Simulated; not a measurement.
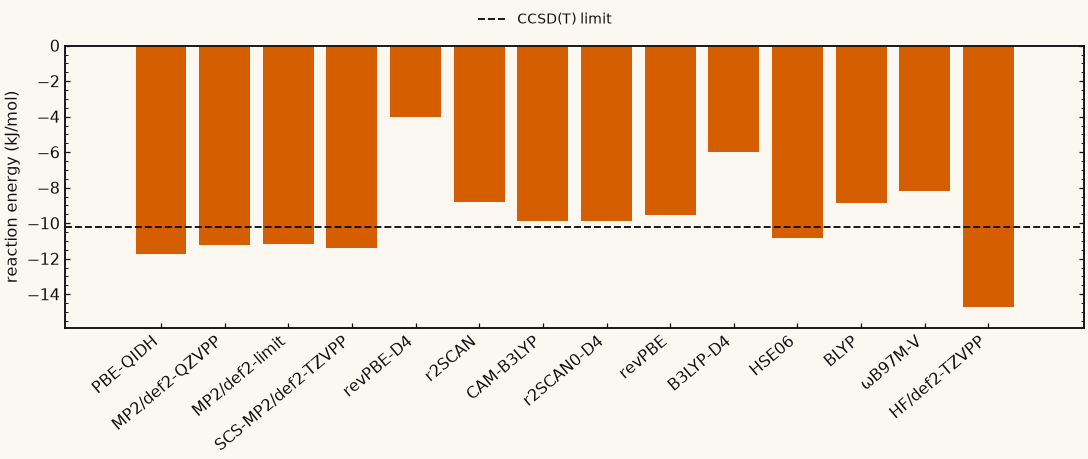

Electronic reaction energy of BSi₂NH₇F (B[SiH2][SiH](N)F) + SiH₄ ([SiH4]) → BSi₂H₇ (B[SiH2][SiH3]) + SiNH₄F (N[SiH2]F) (SMILES in brackets) at several levels (functionals in def2-TZVPP unless a basis is named), isolated molecules at PBE0-D4 triple-zeta geometries, minima by their frequencies, no zero-point or thermal terms. The line is frozen-core CCSD(T) at the basis limit (MP2 extrapolated from triple and quadruple zeta, plus CCSD(T) less MP2 in a smaller set). PBE-QIDH holds a correlation term that converges slowly with the basis, so part of the distance to the limit is basis error. No dispersion term is added to PBE-QIDH, r2SCAN, CAM-B3LYP, revPBE, HSE06 and BLYP. The distance of MP2/def2-QZVPP and SCS-MP2/def2-TZVPP to the limit includes basis error.

**What do zero-point energy and temperature add?**

Zero-point change 2.7 kJ/mol; at 298.15 K and 1 bar the CCSD(T) limit plus thermal terms gives an enthalpy of reaction of −9.3 and a free energy of −16.7 kJ/mol (harmonic PBE0-D4 modes, ideal gas).

**Which level comes closest to the line (CCSD(T) limit), and which misses most?**

Closest r2SCAN0-D4 (−9.9 kJ/mol) and CAM-B3LYP (−9.9 kJ/mol), against −10.2 kJ/mol; farthest revPBE-D4 (−4.0 kJ/mol).

Known limits of this run: one conformer of each flexible molecule.
